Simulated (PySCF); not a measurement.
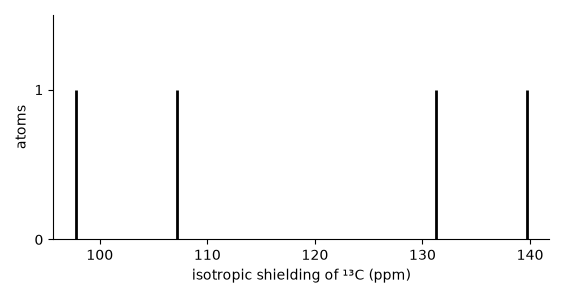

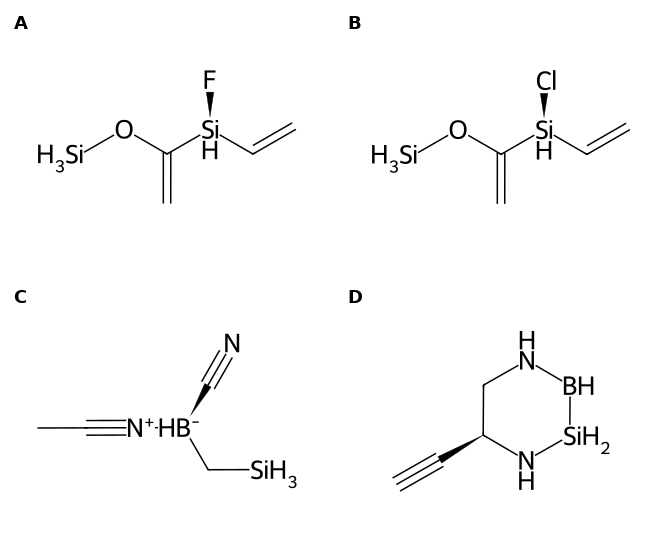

The sticks are computed shieldings of one of the molecules, for one fixed geometry (GFN2-xTB) with near-equal lines merged to their mean. Low shielding means a high chemical shift. Method: GIAO PBE0/pcSseg-1 NMR shielding, non-relativistic, gas phase (PySCF 2.14.0).

Which molecule gives this pattern?

D, `C#C[C@H]1CNB[SiH2]N1`. Its 4 C atoms give lines at 97.8, 107.2, 131.2, 139.7 ppm.

The geometry is semi-empirical. Around B, Si such bond lengths and angles can be off by a tenth of an ångström or more and by several degrees, and values that hang on the shape move with them.

Timing: 4 timed runs behind this (PBE0/pcSseg-1 NMR shielding; inputs of 17 atoms) took 35 to 46 s of wall time each, on one thread of Arm Neoverse V1. The hosts were shared with other jobs, which can slow a run.
